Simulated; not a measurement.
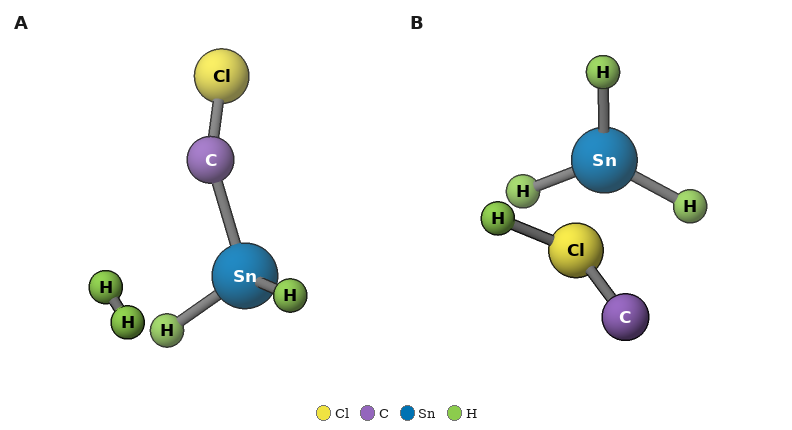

2 stationary structures of one formula. The species has charge +1 and is a spin singlet. Geometries: PBE-D4/def2-SVP. Electronic energies: PBE-D4/def2-SVP, without zero-point energy. No frequency run is at hand to confirm each as a minimum. Each is one conformer, not always the lowest.

> Which is lowest in energy, and by how much?

A is lowest; B lies 351.8 kJ/mol above it (Cs).

Of two timed runs behind this (inputs of 7 atoms), the shorter took 11 s of wall time and the longer 35 s, on 2 threads of Arm Neoverse V2. The hosts were shared, and the program was a development build.
